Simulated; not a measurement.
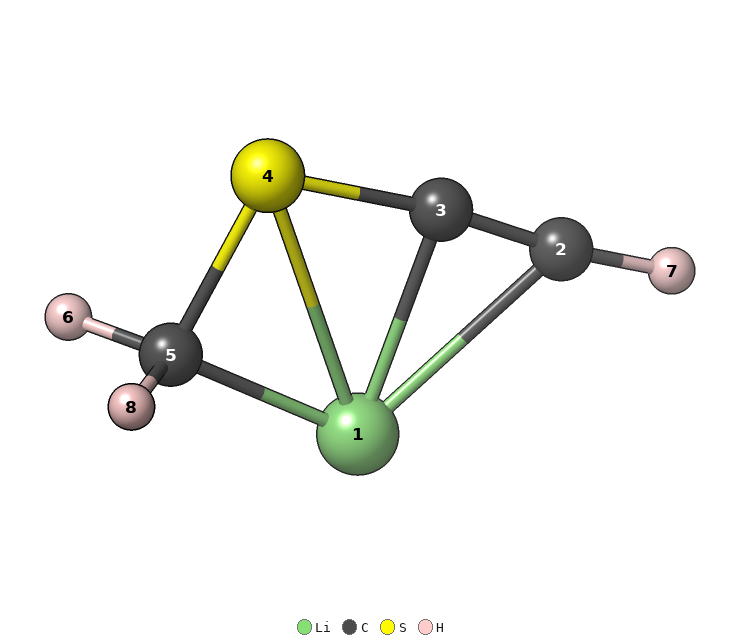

The atoms are numbered. Computed geometry: PBE-D4/def2-SVP optimisation. No frequency run is at hand to confirm it as a minimum.

What are the angles Li1–C2–C3, Li1–S4–C5, Li1–C5–S4, Li1–C5–H6, C2–Li1–C3, C2–Li1–C5, C2–C3–S4, C3–Li1–S4, C3–Li1–C5, C3–C2–H7, C3–S4–C5, H6–C5–H8?

| angle | degrees |
| --- | --- |
| Li1–C2–C3 | 66.2 |
| Li1–S4–C5 | 46.0 |
| Li1–C5–S4 | 92.7 |
| Li1–C5–H6 | 121.0 |
| C2–Li1–C3 | 30.7 |
| C2–Li1–C5 | 109.4 |
| C2–C3–S4 | 173.2 |
| C3–Li1–S4 | 37.4 |
| C3–Li1–C5 | 78.7 |
| C3–C2–H7 | 173.2 |
| C3–S4–C5 | 98.5 |
| H6–C5–H8 | 108.1 |

The calculation behind this (8 atoms in its input) took 75 s of wall time on 2 threads of Intel Xeon Platinum 8259CL. The host was shared with other jobs. The program was a development build.
